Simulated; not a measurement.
C2H4Si2 (SMILES [SiH3]C1=[Si]=C1)

Input

```
crystal:
  periodic: [false, false, false]
  atoms:
    - symbol: C
      position_ang: [-0.434900, -0.302286, -0.240456]
    - symbol: C
      position_ang: [-1.506755, 0.463855, -0.549907]
    - symbol: Si
      position_ang: [0.061300, -1.710567, 0.868929]
    - symbol: Si
      position_ang: [-0.061006, 0.971790, -1.546161]
    - symbol: H
      position_ang: [1.180206, -1.253006, 1.745492]
    - symbol: H
      position_ang: [-1.066014, -2.193616, 1.725155]
    - symbol: H
      position_ang: [0.547082, -2.837406, 0.018083]
    - symbol: H
      position_ang: [-2.546431, 0.499037, -0.200918]
basis:
  gaussian: {orbitals: def2-TZVPD}
hamiltonian: {xc: pbe0}
output: {forces: true, orbitals: {seedname: orbitals}}
```

Command:

```sh
dft run input.yaml --threads 2 --pin off --max-ram 4350MiB --events-out events.jsonl --progress --plain --runs-dir runs
```

Geometry: r2SCAN-D4/def2-SVP.

These are results of isolated molecule in a Gaussian basis; Kohn-Sham density functional theory, functional PBE0, not measurements.

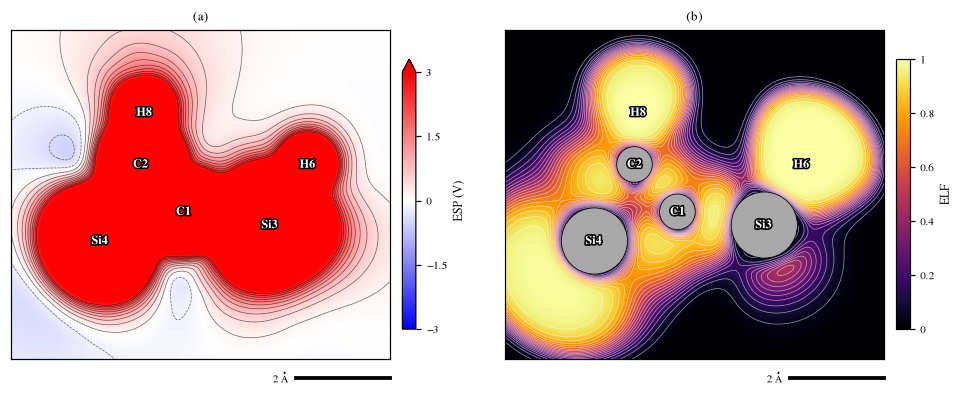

Figure 1. (a) electrostatic potential; (b) ELF on the plane of atoms C1, Si4 and C2. Grey discs cover the atomic cores in the ELF map.

Interpret the plot.

Atoms in the plane: C, Si and H. C–C (1.35 Å): the ELF peaks at about 0.90 between the atoms; localised, covalent bonding. C–Si (1.83 Å): the ELF peaks at about 0.80 between the atoms; localised, covalent bonding. C–H (1.10 Å): the ELF climbs to about 1 towards the hydrogen, as it does in any bond to H (a covalent bond by its length). Si–H (1.50 Å): the ELF climbs to about 1 towards the hydrogen. The ELF also peaks beside Si4, away from the bonds: lone-pair regions. Outside the dense part of the molecule the potential is most negative (−0.5 V) near C2.

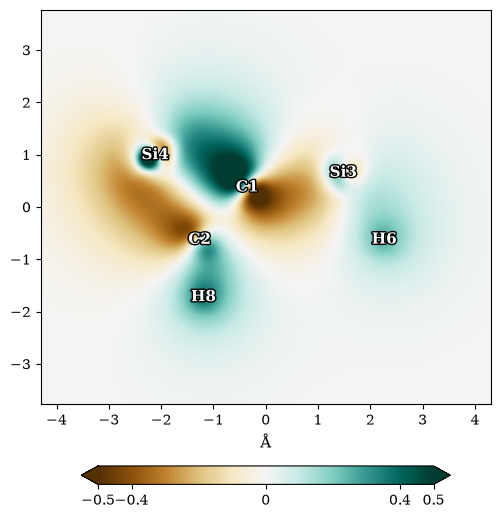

Figure 2. One frontier orbital on the plane of atoms C2, C1 and Si3 (values in Å⁻³ᐟ²; the overall sign is arbitrary).

Which orbital is it: HOMO or LUMO?

The HOMO, at −7.10 eV. Its weight (Hirshfeld) is mainly on Si4 (about 35 %), C1 (about 30 %), C2 (about 15 %) and Si3 (about 10 %).

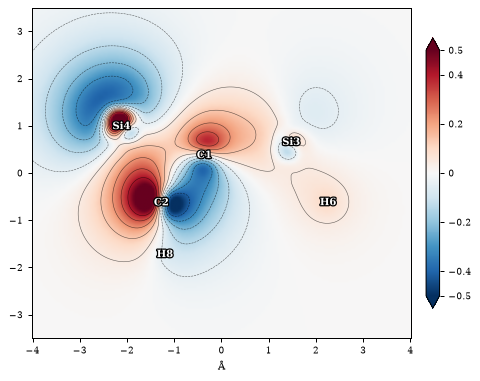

Figure 3. The HOMO−1 on the plane of atoms C1, Si3 and H6 (values in Å⁻³ᐟ²; the overall sign is arbitrary).

Where does this orbital lie, and at what energy?

By Hirshfeld shares it lies mainly on Si4 (about 60 %), C2 (about 25 %) and C1 (about 10 %). Its energy is −7.24 eV.

Time and hardware: the run behind this (8 atoms in its input) took 9.9 s of wall time on 2 threads of Intel Xeon at 2.5 GHz (Skylake/Cascade Lake). The host was shared, and the program was a development build.
